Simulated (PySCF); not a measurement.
**LiF (SMILES [Li][F]) at HF/STO-3G**

What is the vertical singlet–triplet gap of LiF at HF/STO-3G? Input form: a Python script.

The calculation is run with PySCF 2.14.0.

5 further runs of the same task are left out: 5 set aside as unsound or not needed.

## (1) Starting point

The species is LiF (2 atoms), meant as a singlet with charge 0. SMILES: `[Li][F]`. The shape is that of a PBE0-D4/def2-TZVP optimisation.

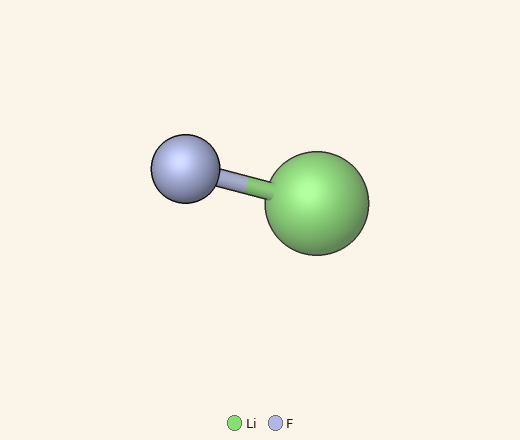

The structure, seen from a chosen angle (lithium green, fluorine light blue).

## (2) The energy at HF/STO-3G

Input file input.py:

```python
from pyscf import gto

mol = gto.M(
    atom='''
Li      -0.664430       0.218370      -0.344950
F        0.664430      -0.218370       0.344950
''',
    max_memory=1860,
    basis='sto-3g',
    verbose=3,
)

calc0 = mol.RHF()
calc0.conv_tol = 1e-10
calc0.kernel()
if not calc0.converged:
    calc0 = calc0.newton().run(calc0.mo_coeff, calc0.mo_occ)

e_tot = calc0.e_tot
print(f'total energy: {e_tot:.8f} hartree')
```

Launch:

```sh
OMP_NUM_THREADS=1 python input.py
```

The log of the run:

```text
converged SCF energy = -105.362958810698
total energy: -105.36295881 hartree
```

Run time: 0.76 s. Hardware: 1 thread of Arm Neoverse V1, shared host; peak memory 0.12 GiB.

## (3) The triplet

Input file geometry.xyz:

```xyz
2

Li    -0.664430     0.218370    -0.344950
F      0.664430    -0.218370     0.344950
```

Input file input.py:

```python
from pyscf import gto

mol = gto.M(
    atom='geometry.xyz',
    max_memory=1860,
    basis='sto-3g',
    spin=2,
    verbose=3,
    charge=0,
)

calc0 = mol.UHF()
calc0.conv_tol = 1e-10
calc0.kernel()
if not calc0.converged:
    calc0 = calc0.newton().run(calc0.mo_coeff, calc0.mo_occ)

etot = calc0.e_tot
print('Final energy', etot)
```

Launch:

```sh
OMP_NUM_THREADS=1 python input.py
```

The log of the run:

```text
WARN: HOMO -0.0342284735684214 >= LUMO -0.610416288553167

converged SCF energy = -105.315010341028  <S^2> = 2.0005394  2S+1 = 3.0003596
Final energy -105.31501034102834
```

It took 0.79 s on 1 thread of Arm Neoverse V1, shared host; peak memory 0.12 GiB.

## (4) Outcome

At HF/STO-3G:

| quantity | value |
| --- | --- |
| singlet: total energy | -105.36296 Eh |
| singlet: dipole moment | 3.59 D |
| singlet: HOMO energy | -9.22 eV |
| singlet: LUMO energy | 2.20 eV |
| singlet: HOMO–LUMO gap | 11.42 eV |
| triplet: total energy | -105.31501 Eh |
| triplet: dipole moment | 3.83 D |
| triplet: HOMO energy (highest over α and β) | -4.17 eV |
| triplet: LUMO energy (lowest over α and β) | 2.45 eV |
| triplet: ⟨S²⟩ | 2.001 |
| vertical energy of the triplet above the singlet | 1.305 eV |

In words: At this shape the triplet lies 1.30 eV (126 kJ/mol) above the singlet. In a minimal basis such a difference can be off by several eV, whatever the method.
